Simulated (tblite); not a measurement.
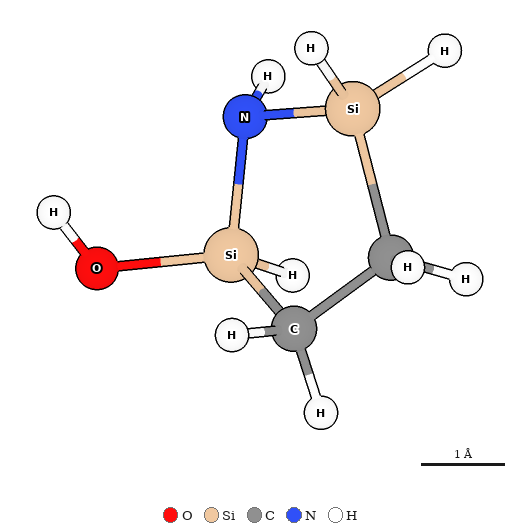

*The starting structure (ball-and-stick view, seen at a tilt).*

Run report: C2H9NOSi2, geometry relaxation

The run: geometry relaxation of C2H9NOSi2. Method and program: GFN2-xTB geometry optimisation, gas phase (tblite 0.8.0).

### The input
```
{"job": {"xc": "GFN2-xTB", "basis": "xTB", "kind": "relax"}, "charge": 0, "multiplicity": 1}
O     -1.903500    -0.509200    -1.869900
Si    -1.137900     0.241900    -0.634800
C      0.635500     0.784000    -0.976600
C      1.367100     0.670600     0.349700
Si     0.521900    -0.745700     1.303200
N     -1.000200    -1.006500     0.532300
H     -1.802700    -1.467300    -1.881500
H     -1.946900     1.311700    -0.022000
H      1.080700     0.113400    -1.721000
H      0.680600     1.805800    -1.369300
H      1.259300     1.587300     0.935000
H      2.433100     0.480700     0.207900
H      1.289000    -1.999300     1.202300
H      0.257300    -0.373800     2.698300
H     -1.737800    -0.885800     1.224600
```

The first line tells a small driver script what to run in tblite; the rest is the geometry in Å.

Run as:
```bash
OMP_NUM_THREADS=1 python <driver script> task.json out
```

### What the program printed
```
step      E/eV     max force
  0    -527.52656    1.531
  1    -527.59623    0.792
  2    -527.64811    0.779
  3    -527.70363    0.682
  4    -527.75024    0.573
  5    -527.78902    0.459
  6    -527.82056    0.495
  7    -527.85344    0.485
  8    -527.89086    0.619
  9    -527.92221    0.581
 10    -527.94269    0.400
 11    -527.95089    0.791
 12    -527.96082    0.270
 13    -527.96599    0.177
 14    -527.97212    0.199
 15    -527.97483    0.185
 16    -527.97901    0.143
 17    -527.98183    0.148
 18    -527.98446    0.152
 19    -527.98638    0.110
 20    -527.98774    0.075
 21    -527.98870    0.075
 22    -527.98967    0.075
 23    -527.99089    0.093
 24    -527.99215    0.089
 25    -527.99329    0.090
 26    -527.99416    0.064
 27    -527.99493    0.080
 28    -527.99569    0.086
 29    -527.99663    0.081
 30    -527.99754    0.080
 31    -527.99848    0.059
 32    -527.99909    0.074
 33    -527.99978    0.068
 34    -528.00032    0.070
 35    -528.00086    0.060
 36    -528.00132    0.071
 37    -528.00185    0.061
 38    -528.00238    0.064
 39    -528.00307    0.073
 40    -528.00371    0.084
 41    -528.00443    0.077
 42    -528.00496    0.062
 43    -528.00530    0.048
 44    -528.00553    0.051
 45    -528.00575    0.054
 46    -528.00597    0.047
 47    -528.00611    0.028
 48    -528.00611    0.028
 49    -528.00616    0.024
 50    -528.00626    0.024
 51    -528.00632    0.025
 52    -528.00637    0.022
 53    -528.00643    0.022
 54    -528.00649    0.023
 55    -528.00655    0.023
 56    -528.00660    0.018
 57    -528.00663    0.012
 58    -528.00665    0.013
 59    -528.00666    0.013
 60    -528.00668    0.011
 61    -528.00669    0.007
 62    -528.00670    0.007
 63    -528.00671    0.011
 64    -528.00673    0.013
 65    -528.00674    0.011
 66    -528.00676    0.008
 67    -528.00677    0.007
 68    -528.00678    0.008
 69    -528.00679    0.010
 70    -528.00681    0.010
 71    -528.00682    0.009
 72    -528.00683    0.008
 73    -528.00684    0.008
 74    -528.00686    0.010
 75    -528.00687    0.010
 76    -528.00689    0.010
 77    -528.00691    0.011
 78    -528.00694    0.012
 79    -528.00696    0.012
 80    -528.00698    0.010
 81    -528.00699    0.007
 82    -528.00700    0.006
 83    -528.00700    0.007
 84    -528.00701    0.008
 85    -528.00702    0.007
 86    -528.00703    0.007
 87    -528.00704    0.006
 88    -528.00704    0.006
 89    -528.00705    0.006
 90    -528.00705    0.005
 91    -528.00706    0.005
 92    -528.00706    0.004
```

### Trajectory as extended XYZ (Å, eV, eV/Å), 12 frames, from step=0 to step=92
```
15
Properties=species:S:1:pos:R:3:forces:R:3 step=0 energy=-527.52656
O    -1.9035   -0.5092   -1.8699    0.0710  -0.0030  -0.1430
Si   -1.1379    0.2419   -0.6348   -0.9890   0.5320  -1.0400
C     0.6355    0.7840   -0.9766   -0.2240   0.2060  -0.3330
C     1.3671    0.6706    0.3497    0.0920  -0.4080   0.3980
Si    0.5219   -0.7457    1.3032    0.9570  -0.4890   0.8210
N    -1.0002   -1.0065    0.5323   -0.1480   0.1020   1.2180
H    -1.8027   -1.4673   -1.8815   -0.1260   0.3550  -0.0350
H    -1.9469    1.3117   -0.0220   -0.0020  -0.0310  -0.4030
H     1.0807    0.1134   -1.7210    0.0210   0.2010   0.1080
H     0.6806    1.8058   -1.3693    0.1580  -0.2080  -0.0720
H     1.2593    1.5873    0.9350    0.1000   0.0070  -0.1810
H     2.4331    0.4807    0.2079   -0.0370   0.2070   0.0260
H     1.2890   -1.9993    1.2023   -0.1210   0.1020  -0.0270
H     0.2573   -0.3738    2.6983    0.1310  -0.0020   0.0160
H    -1.7378   -0.8858    1.2246    0.1170  -0.5700  -0.3540
15
Properties=species:S:1:pos:R:3:forces:R:3 step=8 energy=-527.89086
O    -1.9284   -0.4735   -1.9388    0.0910  -0.0360   0.3110
Si   -1.2005    0.2747   -0.6767   -0.2210   0.3640  -0.0970
C     0.6094    0.7597   -0.9593   -0.0370   0.0370  -0.1290
C     1.3643    0.6381    0.3622    0.0570  -0.1260   0.2380
Si    0.6075   -0.7636    1.4150    0.1930  -0.1240   0.2070
N    -0.9511   -0.7763    0.6693   -0.1340  -0.3190   0.2310
H    -1.8701   -1.4283   -1.9428   -0.0510   0.0970  -0.1230
H    -2.0603    1.3804   -0.2268    0.0080  -0.0950  -0.2940
H     1.0695    0.1174   -1.7087   -0.0060  -0.1830  -0.0140
H     0.7201    1.7688   -1.3516   -0.0610   0.1120  -0.0240
H     1.2568    1.5729    0.9109   -0.0370   0.0600   0.0630
H     2.4310    0.5220    0.1820    0.0990  -0.0560   0.0080
H     1.3176   -2.0782    1.2128   -0.3080   0.5130   0.1580
H     0.3710   -0.3821    2.8387    0.2740  -0.2090  -0.3590
H    -1.7412   -1.1240    1.1919    0.1350  -0.0360  -0.1760
15
Properties=species:S:1:pos:R:3:forces:R:3 step=16 energy=-527.97901
O    -1.9558   -0.4569   -1.8900   -0.0900  -0.0360   0.0450
Si   -1.2152    0.2993   -0.6510   -0.0410   0.0950  -0.0840
C     0.6038    0.7583   -0.9451    0.0170   0.0030  -0.0420
C     1.3730    0.6392    0.3727    0.0010   0.0380   0.0910
Si    0.6187   -0.7387    1.4332   -0.0310  -0.1110   0.0850
N    -0.9532   -0.7341    0.7149    0.0320   0.0120  -0.0860
H    -1.8925   -1.4016   -2.0015    0.0710   0.0230  -0.0260
H    -2.1239    1.4129   -0.3895    0.0390  -0.0120   0.0020
H     1.0413    0.0828   -1.6808   -0.0020  -0.0850  -0.0270
H     0.7264    1.7605   -1.3552   -0.0310   0.0290  -0.0240
H     1.2600    1.5724    0.9208    0.0190   0.1310   0.0530
H     2.4416    0.5168    0.1982    0.0140  -0.0220  -0.0290
H     1.2779   -2.0383    1.2567    0.0170  -0.0540  -0.0310
H     0.5079   -0.4305    2.8609    0.0430   0.0430   0.0290
H    -1.7144   -1.2341    1.1337   -0.0580  -0.0540   0.0440
15
Properties=species:S:1:pos:R:3:forces:R:3 step=25 energy=-527.99329
O    -2.0213   -0.4679   -1.8428   -0.0110   0.0110   0.0020
Si   -1.2240    0.3089   -0.6520   -0.0420  -0.0250   0.0160
C     0.6010    0.7516   -0.9400   -0.0260   0.0090  -0.0260
C     1.3611    0.6523    0.3869    0.0410  -0.0080  -0.0040
Si    0.6158   -0.7402    1.4383   -0.0450  -0.0370   0.0250
N    -0.9475   -0.7460    0.6987   -0.0420   0.0260   0.0380
H    -1.8331   -1.3826   -2.0385    0.0400   0.0420  -0.0240
H    -2.1205    1.4345   -0.4050    0.0340  -0.0310   0.0100
H     1.0429    0.0540   -1.6546   -0.0180  -0.0150  -0.0100
H     0.7252    1.7458   -1.3680    0.0150   0.0190  -0.0410
H     1.2700    1.5956    0.9267   -0.0490   0.0150  -0.0010
H     2.4248    0.5114    0.2047    0.0890   0.0070  -0.0090
H     1.2659   -2.0445    1.2442    0.0160  -0.0050  -0.0070
H     0.5488   -0.4179    2.8662   -0.0150   0.0100   0.0160
H    -1.7136   -1.2470    1.1131    0.0140  -0.0170   0.0150
15
Properties=species:S:1:pos:R:3:forces:R:3 step=33 energy=-527.99978
O    -2.0458   -0.4684   -1.8140    0.0480  -0.0060  -0.0190
Si   -1.2256    0.3067   -0.6381   -0.0540  -0.0110   0.0320
C     0.6001    0.7385   -0.9444   -0.0550  -0.0230  -0.0330
C     1.3630    0.6471    0.3816   -0.0170   0.0180  -0.0060
Si    0.6157   -0.7392    1.4428   -0.0170  -0.0240   0.0180
N    -0.9590   -0.7280    0.7294    0.0230   0.0000  -0.0230
H    -1.7760   -1.3416   -2.0897   -0.0050   0.0370  -0.0250
H    -2.1107    1.4376   -0.3923   -0.0080   0.0070   0.0110
H     1.0313    0.0297   -1.6540    0.0080  -0.0240  -0.0150
H     0.7285    1.7274   -1.3862    0.0070  -0.0120  -0.0100
H     1.2445    1.5889    0.9174    0.0090   0.0450   0.0150
H     2.4315    0.5268    0.2028    0.0160  -0.0050   0.0140
H     1.2641   -2.0416    1.2341    0.0160  -0.0170   0.0150
H     0.5455   -0.4084    2.8684    0.0180  -0.0090   0.0170
H    -1.7113   -1.2675    1.1203    0.0110   0.0230   0.0080
15
Properties=species:S:1:pos:R:3:forces:R:3 step=41 energy=-528.00443
O    -2.0419   -0.4565   -1.8140   -0.0060   0.0400   0.0120
Si   -1.2377    0.3068   -0.6191   -0.0060  -0.0100  -0.0160
C     0.5892    0.7179   -0.9477   -0.0490  -0.0090  -0.0260
C     1.3526    0.6505    0.3799   -0.0030   0.0120  -0.0260
Si    0.6216   -0.7391    1.4516   -0.0210   0.0020   0.0040
N    -0.9577   -0.7283    0.7463    0.0380   0.0380  -0.0550
H    -1.7228   -1.2839   -2.1657    0.0030   0.0160   0.0020
H    -2.1173    1.4445   -0.3662    0.0220  -0.0700  -0.0050
H     1.0078   -0.0104   -1.6467    0.0120  -0.0330   0.0350
H     0.7245    1.6925   -1.4184    0.0100   0.0100   0.0290
H     1.2247    1.6006    0.9001   -0.0050   0.0080   0.0310
H     2.4228    0.5379    0.2090    0.0340  -0.0050  -0.0190
H     1.2717   -2.0433    1.2458    0.0030   0.0170   0.0020
H     0.5635   -0.4142    2.8802    0.0110   0.0020  -0.0040
H    -1.7055   -1.2669    1.1431   -0.0440  -0.0180   0.0350
15
Properties=species:S:1:pos:R:3:forces:R:3 step=50 energy=-528.00626
O    -2.0439   -0.4455   -1.8204    0.0020  -0.0050  -0.0030
Si   -1.2401    0.3024   -0.6172    0.0040  -0.0180   0.0110
C     0.5848    0.7092   -0.9488    0.0000  -0.0040   0.0060
C     1.3496    0.6528    0.3781    0.0020   0.0000   0.0040
Si    0.6221   -0.7363    1.4529   -0.0100  -0.0070  -0.0030
N    -0.9566   -0.7357    0.7448    0.0140   0.0100  -0.0100
H    -1.7044   -1.2554   -2.1935   -0.0190   0.0130  -0.0070
H    -2.1201    1.4314   -0.3490   -0.0170  -0.0030  -0.0020
H     1.0033   -0.0323   -1.6336    0.0070  -0.0040  -0.0010
H     0.7249    1.6792   -1.4265    0.0070   0.0010  -0.0060
H     1.2174    1.6031    0.8978    0.0050   0.0030   0.0080
H     2.4204    0.5433    0.2038    0.0090   0.0030   0.0020
H     1.2769   -2.0377    1.2494    0.0050   0.0030  -0.0050
H     0.5694   -0.4128    2.8816   -0.0010   0.0120  -0.0010
H    -1.7083   -1.2577    1.1588   -0.0090  -0.0030   0.0050
15
Properties=species:S:1:pos:R:3:forces:R:3 step=58 energy=-528.00665
O    -2.0470   -0.4430   -1.8202    0.0000   0.0010  -0.0020
Si   -1.2392    0.3004   -0.6170    0.0040  -0.0070  -0.0030
C     0.5870    0.7084   -0.9474   -0.0020  -0.0020   0.0070
C     1.3519    0.6532    0.3798   -0.0020  -0.0030   0.0050
Si    0.6231   -0.7365    1.4529   -0.0090  -0.0030  -0.0010
N    -0.9557   -0.7378    0.7449    0.0060   0.0060  -0.0100
H    -1.7156   -1.2521   -2.2018   -0.0050   0.0060  -0.0020
H    -2.1275    1.4240   -0.3506    0.0040  -0.0020   0.0030
H     1.0068   -0.0345   -1.6305   -0.0020   0.0030   0.0040
H     0.7283    1.6775   -1.4271   -0.0010  -0.0040   0.0000
H     1.2204    1.6026    0.9018   -0.0030   0.0030  -0.0070
H     2.4232    0.5444    0.2063   -0.0020  -0.0010  -0.0020
H     1.2806   -2.0361    1.2469    0.0010   0.0040   0.0050
H     0.5687   -0.4057    2.8800    0.0020  -0.0020   0.0010
H    -1.7093   -1.2568    1.1600    0.0090   0.0020   0.0010
15
Properties=species:S:1:pos:R:3:forces:R:3 step=66 energy=-528.00676
O    -2.0500   -0.4402   -1.8228    0.0030   0.0020   0.0050
Si   -1.2392    0.2986   -0.6186    0.0070  -0.0030   0.0020
C     0.5873    0.7067   -0.9468   -0.0010   0.0010   0.0000
C     1.3514    0.6540    0.3811   -0.0010  -0.0010  -0.0070
Si    0.6236   -0.7358    1.4546   -0.0010   0.0040  -0.0050
N    -0.9531   -0.7400    0.7423   -0.0020  -0.0020   0.0000
H    -1.7225   -1.2488   -2.2085   -0.0010   0.0060   0.0010
H    -2.1268    1.4219   -0.3482    0.0040  -0.0010   0.0010
H     1.0084   -0.0366   -1.6286   -0.0020   0.0020   0.0030
H     0.7288    1.6754   -1.4271   -0.0010  -0.0030  -0.0040
H     1.2195    1.6049    0.9004    0.0010  -0.0060  -0.0030
H     2.4225    0.5441    0.2070   -0.0010   0.0050   0.0030
H     1.2833   -2.0345    1.2508    0.0010   0.0010   0.0030
H     0.5688   -0.4051    2.8815   -0.0030   0.0000   0.0020
H    -1.7062   -1.2566    1.1609   -0.0050  -0.0060   0.0000
15
Properties=species:S:1:pos:R:3:forces:R:3 step=75 energy=-528.00687
O    -2.0537   -0.4343   -1.8228    0.0020  -0.0020   0.0040
Si   -1.2375    0.2960   -0.6175    0.0000  -0.0010   0.0000
C     0.5883    0.7040   -0.9481   -0.0060  -0.0040   0.0010
C     1.3512    0.6547    0.3806   -0.0050   0.0000  -0.0080
Si    0.6239   -0.7345    1.4562    0.0010   0.0040  -0.0060
N    -0.9516   -0.7462    0.7408    0.0030   0.0040  -0.0060
H    -1.7292   -1.2402   -2.2166    0.0010   0.0040   0.0020
H    -2.1210    1.4212   -0.3428   -0.0020   0.0050   0.0040
H     1.0095   -0.0409   -1.6282    0.0010   0.0020   0.0050
H     0.7280    1.6716   -1.4317    0.0040  -0.0080   0.0050
H     1.2160    1.6062    0.8980    0.0030  -0.0060  -0.0020
H     2.4230    0.5473    0.2083   -0.0050   0.0030   0.0040
H     1.2883   -2.0315    1.2594    0.0030  -0.0050  -0.0030
H     0.5652   -0.4031    2.8827   -0.0030   0.0080   0.0040
H    -1.7050   -1.2623    1.1598    0.0030  -0.0030  -0.0030
15
Properties=species:S:1:pos:R:3:forces:R:3 step=83 energy=-528.00700
O    -2.0603   -0.4283   -1.8202    0.0020  -0.0010   0.0020
Si   -1.2372    0.2952   -0.6156    0.0040   0.0000  -0.0020
C     0.5886    0.6989   -0.9496    0.0000   0.0020   0.0020
C     1.3498    0.6545    0.3799    0.0010   0.0050  -0.0030
Si    0.6252   -0.7339    1.4575   -0.0020   0.0050  -0.0050
N    -0.9481   -0.7525    0.7374   -0.0020  -0.0010  -0.0050
H    -1.7339   -1.2282   -2.2245   -0.0010   0.0010   0.0020
H    -2.1145    1.4236   -0.3331   -0.0020   0.0000   0.0010
H     1.0108   -0.0485   -1.6262   -0.0050   0.0010   0.0030
H     0.7296    1.6648   -1.4359    0.0040  -0.0030  -0.0010
H     1.2105    1.6063    0.8952   -0.0010   0.0020   0.0020
H     2.4223    0.5516    0.2102    0.0010  -0.0040  -0.0010
H     1.2951   -2.0290    1.2671   -0.0010  -0.0030   0.0000
H     0.5576   -0.3938    2.8817    0.0030   0.0010   0.0050
H    -1.6997   -1.2726    1.1543   -0.0020  -0.0050  -0.0010
15
Properties=species:S:1:pos:R:3:forces:R:3 step=92 energy=-528.00706
O    -2.0628   -0.4249   -1.8192    0.0030   0.0010   0.0000
Si   -1.2373    0.2958   -0.6147    0.0020   0.0010  -0.0010
C     0.5887    0.6981   -0.9497    0.0010   0.0000   0.0000
C     1.3494    0.6559    0.3801    0.0010   0.0000  -0.0020
Si    0.6250   -0.7322    1.4581   -0.0020   0.0000  -0.0010
N    -0.9464   -0.7569    0.7341   -0.0020   0.0020  -0.0010
H    -1.7362   -1.2233   -2.2262   -0.0020   0.0000   0.0010
H    -2.1134    1.4240   -0.3278   -0.0020   0.0010   0.0010
H     1.0085   -0.0532   -1.6233    0.0020  -0.0010   0.0010
H     0.7333    1.6614   -1.4398   -0.0040   0.0010   0.0010
H     1.2097    1.6083    0.8945    0.0010  -0.0010  -0.0020
H     2.4218    0.5522    0.2108    0.0010   0.0000   0.0000
H     1.2957   -2.0273    1.2713    0.0020  -0.0030   0.0000
H     0.5566   -0.3893    2.8817    0.0000   0.0010   0.0040
H    -1.6971   -1.2807    1.1483    0.0000  -0.0030   0.0000
```

### Key numbers

```tsv
quantity	value
outcome	converged
total energy	−528.0071 eV
hardware	1 CPU thread, shared host
wall time	0.62 s
peak memory	0.18 GiB
```

Hardware: one thread of Intel Xeon at 2.8 GHz. The machine was shared with other jobs.
